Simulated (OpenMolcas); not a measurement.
**Mo³⁺ in MgO: CASSCF and CASPT2 levels and susceptibility**

Aim: the ligand-field states of Mo³⁺ in this surrounding, its lowest levels with spin-orbit coupling and its magnetic susceptibility.

Method: state-averaged CASSCF and CASPT2, spin-orbit coupling by RASSI with atomic mean-field integrals. Code: OpenMolcas 26.06.

**1. Starting point**

- Species: Mo³⁺ (molybdenum, Z = 42, 39 electrons)
- Basis: ANO-RCC-VDZP [6s5p3d1f], 151 functions with the ligands
- Scalar Hamiltonian: DKH2, point nucleus
- Inactive shells: 1s 2s 2p 3s 3p 3d 4s 4p of the metal, and all ligand shells
- Active space: 3 electrons in 5 orbitals (4d)
- Some configurations of this space: 4d3
- Orbitals: optimised for each spin and parity, averaged over all roots

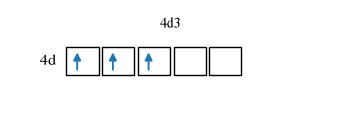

The shells outside the core, filled by Hund's rule for the drawing.

Mo³⁺ is taken with its 6 nearest oxide ions at 2.037 Å, on the cation site of MgO (a = 4.2112 Å). The rest of the host is ab initio model potentials to 7.6 Å, with orthogonalisation functions on the cations behind the ligands, and point charges beyond; the distance is set by hand, nothing relaxes, and no local charge compensation is placed. Ligand basis ANO-RCC-VDZP.

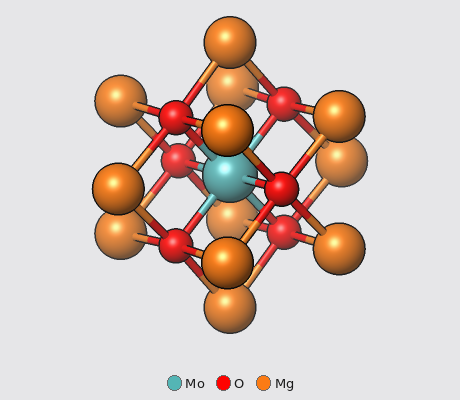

The cluster and the nearest host cations, which are model potentials (molybdenum teal, oxygen red, magnesium orange); what lies farther out is not drawn.

```xyz
19

Mo    0.0000    0.0000    0.0000
O     2.0370    0.0000    0.0000
O     0.0000    2.0370    0.0000
O    -2.0370    0.0000    0.0000
O     0.0000   -2.0370    0.0000
O     0.0000    0.0000    2.0370
O     0.0000    0.0000   -2.0370
Mg    0.0000    2.1056   -2.1056
Mg    0.0000   -2.1056    2.1056
Mg    0.0000    2.1056    2.1056
Mg    0.0000   -2.1056   -2.1056
Mg    2.1056   -2.1056    0.0000
Mg   -2.1056    2.1056    0.0000
Mg    2.1056    0.0000   -2.1056
Mg   -2.1056    0.0000    2.1056
Mg    2.1056    0.0000    2.1056
Mg   -2.1056    0.0000   -2.1056
Mg    2.1056    2.1056    0.0000
Mg   -2.1056   -2.1056    0.0000
```

Each step is its own input file, run in one work folder so that later steps find the files of earlier ones. Labels, J, g values, rates, χT and fits are worked out afterwards by a script from the matrices that RASSI stores.

**2. One- and two-electron integrals**

Input file a.inp:

```
&GATEWAY
Basis set
Mo.ANO-RCC-VDZP.
Mo1 0.0 0.0 0.0 Angstrom
End of basis
Basis set
O.ANO-RCC-VDZP.
L1 2.037000 0.000000 0.000000 Angstrom
L2 0.000000 2.037000 0.000000 Angstrom
L3 0.000000 0.000000 2.037000 Angstrom
End of basis
Basis set
Mg.EMB-AIMP.Pascual.10s4p.1s1p.ECP.MgO.
PseudoCharge
* 3 symmetry-unique lattice sites within 7.6 angstrom
End of basis
Basis set
Mg.EMB-AIMP.Pascual.0s.0s.ECP.MgO.
PseudoCharge
* 40 symmetry-unique lattice sites within 7.6 angstrom
End of basis
Basis set
O.EMB-AIMP.Pascual.0s.0s.ECP.MgO.
PseudoCharge
* 55 symmetry-unique lattice sites within 7.6 angstrom
End of basis
Symmetry
XYZ
AngMom=0.0 0.0 0.0
AMFI
RICD
XField
997 Angstrom 0
* Evjen-weighted lattice charges
&SEWARD
```

Launch:

```bash
OMP_NUM_THREADS=1 MOLCAS_MEM=2457 MOLCAS_PROJECT=a pymolcas a.inp > a.log
```

Output:

```text
Basis set label: MO.ANO-RCC...6S5P3D1F.

      Electronic valence basis set:
      ------------------
      Associated Effective Charge  42.000000 au
      Associated Actual Charge     42.000000 au
      Nuclear Model: Point charge

      Shell  nPrim  nBasis  Cartesian Spherical Contaminant
         s      21       6        X
         p      18       5        X
         d      13       3                 X
         f       6       1                 X
                  Relativistic Douglas-Kroll-Hess integrals:
                    - DKH order of Hamiltonian: 2
                    - DKH order of Properties : 0
                  Atomic mean-field integrals
```

**3. Reference wave functions, quartets, 10 roots**

Input file a.inp:

```
&RASSCF
FileOrb=start.orb
Symmetry=1
Spin=4
nActEl=3 0 0
Inactive=24 24
Ras2=5 0
CIRoot=10 10 1
SDav=10
CIMx=300
Iter=150 100
PrWF=0.3
OrbListing=Nothing
MaxOrb=0
LevShft=1.0
>>> COPY $Project.JobIph JOB001
```

start.orb holds start orbitals that the driver prepared beforehand, or those of the step before.

Output, shortened:

```text
[...]
      Number of active orbitals                  5
[...]
      Spin quantum number                      1.5
[...]
      Active orbitals                            5   0
[...]
      Number of CSFs                            10
      Number of root(s) required                10
[...]
      Convergence after 14 iterations
[...]
      Natural orbitals and occupation numbers for root  1
      sym 1:   1.000000   1.000000   0.000000   1.000000  -0.000000
      Natural orbitals and occupation numbers for root  2
      sym 1:   0.000144   0.999856   0.000144   1.000000   0.999856
      Natural orbitals and occupation numbers for root  3
      sym 1:   1.000000   0.003334   0.003334   0.996666   0.996666
::    RASSCF root number  1 Total energy:  -4504.99085287
::    RASSCF root number  2 Total energy:  -4504.82895453
::    RASSCF root number  3 Total energy:  -4504.82895453
[...]
::    RASSCF root number  7 Total energy:  -4504.79436309
::    RASSCF root number  8 Total energy:  -4504.65633105
::    RASSCF root number  9 Total energy:  -4504.65633105
::    RASSCF root number 10 Total energy:  -4504.65633105
```

**4. CASSCF: doublets, 40 roots**

Input file a.inp:

```
&RASSCF
FileOrb=start.orb
Symmetry=1
Spin=2
nActEl=3 0 0
Inactive=24 24
Ras2=5 0
CIRoot=40 40 1
SDav=40
CIMx=300
Iter=150 100
PrWF=0.3
OrbListing=Nothing
MaxOrb=0
LevShft=1.0
>>> COPY $Project.JobIph JOB002
```

Launch:

```bash
OMP_NUM_THREADS=1 MOLCAS_MEM=2457 MOLCAS_PROJECT=a pymolcas a.inp > a.log
```

Output, shortened:

```text
[...]
      Number of active orbitals                  5
[...]
      Spin quantum number                      0.5
[...]
      Active orbitals                            5   0
[...]
      Number of CSFs                            40
      Number of root(s) required                40
[...]
      Convergence after 12 iterations
[...]
      Natural orbitals and occupation numbers for root  1
      sym 1:   0.990369   0.997901   0.009773   1.000630   0.001327
      Natural orbitals and occupation numbers for root  2
      sym 1:   0.994699   1.002230   0.001327   0.991970   0.009773
      Natural orbitals and occupation numbers for root  3
      sym 1:   0.996852   0.999074   0.002223   0.999848   0.002003
::    RASSCF root number  1 Total energy:  -4504.93215217
::    RASSCF root number  2 Total energy:  -4504.93215217
::    RASSCF root number  3 Total energy:  -4504.92953242
[...]
::    RASSCF root number 27 Total energy:  -4504.61239837
::    RASSCF root number 28 Total energy:  -4504.61239837
::    RASSCF root number 29 Total energy:  -4504.61239837
::    RASSCF root number 30 Total energy:  -4504.60568475
```

**5. RASSI: spin-orbit coupling between the states**

Input file a.inp:

```
&RASSI
NrOfJobIphs=2 10 40
1 2 3 4 5 6 7 8 9 10
1 2 3 4 5 6 7 8 9 10 11 12 13 14 15 16 17 18 19 20 21 22 23 24 25 26 27
28 29 30 31 32 33 34 35 36 37 38 39 40
IphNames
JOB001
JOB002
EJob
SpinOrbit
DIPRint=1.0
SOCoupling=1000.0
Subsets=2
Property=9
'ANGMOM' 1 'ANGMOM' 2 'ANGMOM' 3 'MLTPL  1' 1 'MLTPL  1' 2 'MLTPL  1' 3
'AMFI' 1 'AMFI' 2 'AMFI' 3
SOProperty=3
'ANGMOM' 1 'ANGMOM' 2 'ANGMOM' 3
```

Output:

```text
SPIN-FREE ENERGIES:
  (Shifted by EMIN (a.u.) =      -4504.9908528691)

 SF State       Relative EMIN(au)   Rel lowest level(eV)    D:o, cm**(-1)

     1             0.0000000000        0.0000000000              0.0000
    11             0.0587006969        1.5973273376          12883.3138
    12             0.0587006969        1.5973273376          12883.3138
    13             0.0613204470        1.6686143683          13458.2825
    14             0.0613204470        1.6686143683          13458.2825
    15             0.0613204470        1.6686143683          13458.2825
    16             0.0947149157        2.5773241549          20787.5212
    17             0.0947149157        2.5773241549          20787.5212
    18             0.0947149157        2.5773241549          20787.5212
     2             0.1618983370        4.4054781797          35532.5778
     3             0.1618983370        4.4054781797          35532.5778
     4             0.1618983370        4.4054781797          35532.5778
     5             0.1964897785        5.3467592571          43124.5217
     6             0.1964897785        5.3467592571          43124.5217
     7             0.1964897785        5.3467592571          43124.5217
    19             0.2082277061        5.6661645369          45700.6990
    20             0.2176207376        5.9217619450          47762.2312
    21             0.2176207376        5.9217619450          47762.2312
    22             0.2176207376        5.9217619450          47762.2312
    23             0.2192176083        5.9652150115          48112.7038
    24             0.2192176083        5.9652150115          48112.7038
    25             0.2192176083        5.9652150115          48112.7038
    26             0.2259628589        6.1487626319          49593.1152
    27             0.2259628589        6.1487626319          49593.1152
    28             0.2420829162        6.5874117370          53131.0588
    29             0.2420829162        6.5874117370          53131.0588
    30             0.2420829162        6.5874117370          53131.0588
    31             0.2587094398        7.0398424924          56780.1589
    32             0.2587094398        7.0398424924          56780.1589
    33             0.2587094398        7.0398424924          56780.1589
    34             0.2690851767        7.3221806765          59057.3700
    35             0.3106330858        8.4527568781          68176.0820
    36             0.3106330858        8.4527568781          68176.0820
    10             0.3345218134        9.1028022731          73419.0517
     8             0.3345218134        9.1028022731          73419.0517
     9             0.3345218134        9.1028022731          73419.0517
    37             0.3784544983       10.2982715309          83061.1615
    38             0.3784544983       10.2982715309          83061.1615
    39             0.3784544983       10.2982715309          83061.1615
    40             0.3851681164       10.4809583863          84534.6304
Eigenvalues of complex Hamiltonian:
   -----------------------------------
  (Shifted by EMIN (a.u.) =      -4504.9908528691)

 SO State       Relative EMIN(au)   Rel lowest level(eV)    D:o, cm**(-1)

     1            -0.0002765645        0.0000000000              0.0000
     2            -0.0002765645        0.0000000000              0.0000
     3            -0.0002765645        0.0000000000              0.0000
     4            -0.0002765645        0.0000000000              0.0000
     5             0.0583229654        1.5945744403          12861.1102
     6             0.0583229654        1.5945744403          12861.1102
     7             0.0583229654        1.5945744404          12861.1102
     8             0.0583229654        1.5945744404          12861.1102
     9             0.0607549040        1.6607508611          13394.8590
    10             0.0607549040        1.6607508611          13394.8590
    11             0.0607549040        1.6607508606          13394.8590
    12             0.0607549040        1.6607508606          13394.8590
    13             0.0613973944        1.6782339149          13535.8694
    14             0.0613973944        1.6782339149          13535.8694
    15             0.0945366551        2.5799991390          20809.0964
    16             0.0945366551        2.5799991390          20809.0964
    17             0.0945366551        2.5799991386          20809.0964
    18             0.0945366551        2.5799991386          20809.0964
    19             0.0953142650        2.6011589821          20979.7621
    20             0.0953142650        2.6011589821          20979.7621
    21             0.1605606848        4.3766045118          35299.6960
    22             0.1605606848        4.3766045118          35299.6960
    23             0.1613109249        4.3970195861          35464.3547
    24             0.1613109249        4.3970195862          35464.3547
    25             0.1613109249        4.3970195862          35464.3547
    26             0.1613109249        4.3970195861          35464.3547
    27             0.1624558847        4.4281755279          35715.6443
    28             0.1624558847        4.4281755279          35715.6443
    29             0.1624558846        4.4281755277          35715.6443
    30             0.1624558846        4.4281755277          35715.6443
    31             0.1625909190        4.4318499983          35745.2809
    32             0.1625909190        4.4318499983          35745.2809
    33             0.1955383825        5.3283961549          42976.4133
    34             0.1955383825        5.3283961549          42976.4133
    35             0.1962712669        5.3483389555          43137.2628
    36             0.1962712669        5.3483389554          43137.2628
    37             0.1962712669        5.3483389555          43137.2628
    38             0.1962712669        5.3483389554          43137.2628
    39             0.1967929737        5.3625353199          43251.7642
    40             0.1967929737        5.3625353199          43251.7642
    41             0.1968638113        5.3644629093          43267.3113
Weights of the five most important spin-orbit-free states for each spin-orbit state.

 SO State  Total energy (au)           Spin-free states, spin, and weights
 -------------------------------------------------------------------------------------------------------
    1        -0.000277       1 1.5  0.9979   18 0.5  0.0005   16 0.5  0.0004    3 1.5  0.0003   17 0.5  0.0003
    2        -0.000277       1 1.5  0.9979   16 0.5  0.0006   17 0.5  0.0003    4 1.5  0.0003    3 1.5  0.0003
    3        -0.000277       1 1.5  0.9979   16 0.5  0.0005   17 0.5  0.0005    4 1.5  0.0003    2 1.5  0.0003
    4        -0.000277       1 1.5  0.9979   18 0.5  0.0006   17 0.5  0.0005    2 1.5  0.0004    3 1.5  0.0002
    5         0.058323      12 0.5  0.6203   11 0.5  0.3721   16 0.5  0.0019   15 0.5  0.0014   14 0.5  0.0011
    6         0.058323      12 0.5  0.6203   11 0.5  0.3720   16 0.5  0.0019   15 0.5  0.0014   14 0.5  0.0011
    7         0.058323      11 0.5  0.6203   12 0.5  0.3720   18 0.5  0.0017   13 0.5  0.0016   17 0.5  0.0013
    8         0.058323      11 0.5  0.6203   12 0.5  0.3721   18 0.5  0.0017   13 0.5  0.0016   17 0.5  0.0013
    9         0.060755      14 0.5  0.4596   15 0.5  0.4159   13 0.5  0.1137   16 0.5  0.0045   12 0.5  0.0020
   10         0.060755      14 0.5  0.4596   15 0.5  0.4159   13 0.5  0.1137   16 0.5  0.0045   12 0.5  0.0020
   11         0.060755      13 0.5  0.5457   15 0.5  0.2436   14 0.5  0.1999   17 0.5  0.0036   18 0.5  0.0034
   12         0.060755      13 0.5  0.5457   15 0.5  0.2436   14 0.5  0.1999   17 0.5  0.0036   18 0.5  0.0034
```

Time for these steps: 28 s (1 thread of Arm Neoverse V1, shared host).

Spin-free states, with their symmetry labels:

| state | degeneracy | E (cm-1) |
| --- | --- | --- |
| 4A2 | 1 | 0 |
| 2E | 2 | 12883 |
| 2T1 | 3 | 13458 |
| 2T2 | 3 | 20788 |
| 4T2 | 3 | 35533 |
| 4T1 | 3 | 43125 |
| 2A1 | 1 | 45701 |
| 2T2 | 3 | 47762 |
| doublet | 3 | 48113 |
| 2E | 2 | 49593 |
| 2T1 | 3 | 53131 |
| 2T2 | 3 | 56780 |
| 2A2 | 1 | 59057 |
| 2E | 2 | 68176 |
| 4T1 | 3 | 73419 |
| 2T1 | 3 | 83061 |
| 2T2 | 3 | 84535 |
| 2T1 | 3 | 89063 |
| 2T2 | 3 | 102533 |
| 2E | 2 | 122763 |

With spin-orbit coupling:

```tsv
E (cm-1)	Degeneracy	Label	2S+1	g
0.0	4	Γ8	4	
12861	4	Γ8	2	
13395	4	Γ8	2	
13536	2	Γ6	2	0.50 0.50 0.50
20809	4	Γ8	2	
20980	2	Γ7	2	1.90 1.90 1.90
35300	2	Γ7	4	2.96 2.96 2.96
35464	4	Γ8	4	
35716	4	Γ8	4	
35745	2	Γ6	4	2.37 2.37 2.37
42976	2	Γ6	4	3.14 3.14 3.14
43137	4	Γ8	4	
43252	2	Γ7	4	2.10 2.10 2.10
43267	4	Γ8	4	
45818	2	Γ6	2	2.24 2.24 2.24
47716	2	Γ7	2	0.09 0.09 0.09
47785	4	Γ8	2	
47875	2	Γ6	2	1.05 1.05 1.05
48319	4	Γ8	2	
49711	4	Γ8	2	
53177	2	Γ6	2	0.03 0.03 0.03
53224	4	Γ8	2	
56574	2	Γ7	2	1.00 1.00 1.00
56965	4	Γ8	2
```

Principal g values are given for doublets only; a zero marks a field direction without first-order Zeeman splitting.

Powder χT (cm³ K/mol): 1.81 at 2 K, 1.81 at 5 K, 1.81 at 10 K, 1.81 at 20 K, 1.81 at 50 K, 1.81 at 100 K, 1.81 at 150 K, 1.81 at 200 K, 1.82 at 250 K, 1.82 at 300 K.

A ligand-field fit to the states below 45000 cm-1 gives 10Dq = 35521 cm-1, B = 680 cm-1 and C = 2521 cm-1 (C/B = 3.71), with a deviation of 28 cm-1.

The orbitals of the open shell are 77 to 86 % metal; the Mulliken charge of the metal is +2.00 e.

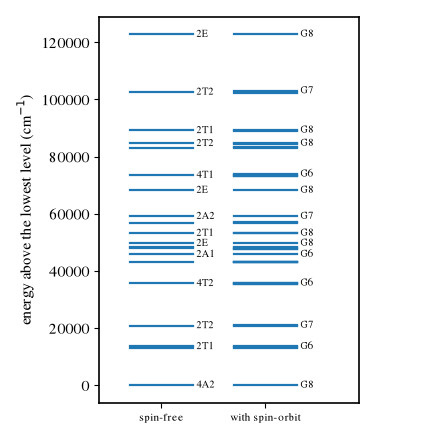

The states in the field without (left) and with (right) spin-orbit coupling.

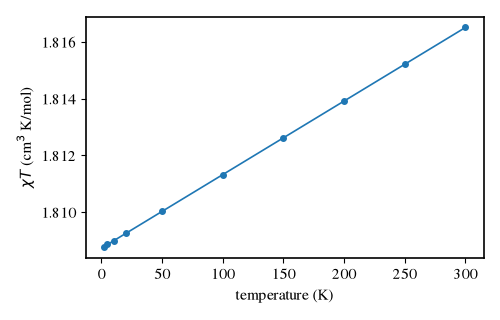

χT against temperature.

(Part 1 of 2 ends here.)
